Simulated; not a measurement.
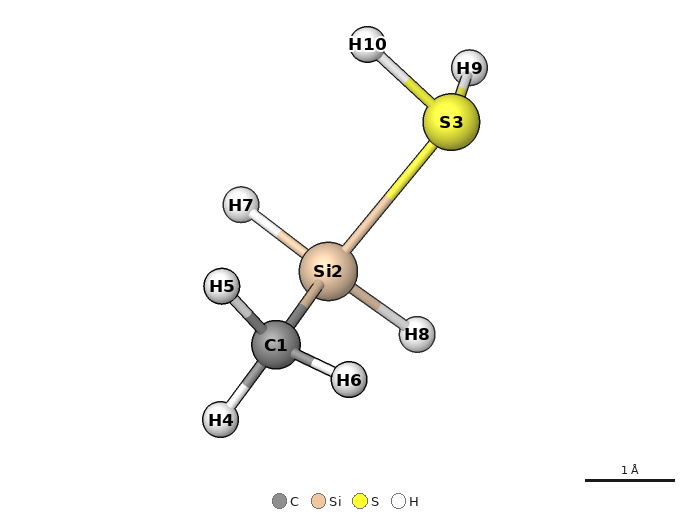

The atoms are numbered. Charge +1, singlet. The geometry was computed by an optimisation with PBE0-D4/def2-TZVP. No frequency run is at hand to confirm it as a minimum.

Describe the coordination of atom 3.

S3 has 3 neighbours (Si2 at 2.32, H9 at 1.35, H10 at 1.35 Å); the arrangement is trigonal pyramidal.

Describe the coordination of atom 1.

C1 has 4 neighbours (Si2 at 1.84, H4 at 1.10, H5 at 1.09, H6 at 1.09 Å); the arrangement is tetrahedral.

How are the neighbours of atom 2 arranged?

Si2 has 4 neighbours (C1 at 1.84, S3 at 2.32, H7 at 1.48, H8 at 1.48 Å); the arrangement is tetrahedral.

Cost: the PBE0-D4/def2-TZVP relaxation behind this (10 atoms in its input) took 45 s (wall time) on 2 threads of Arm Neoverse N1. The host was shared with other jobs. The program was a development build.
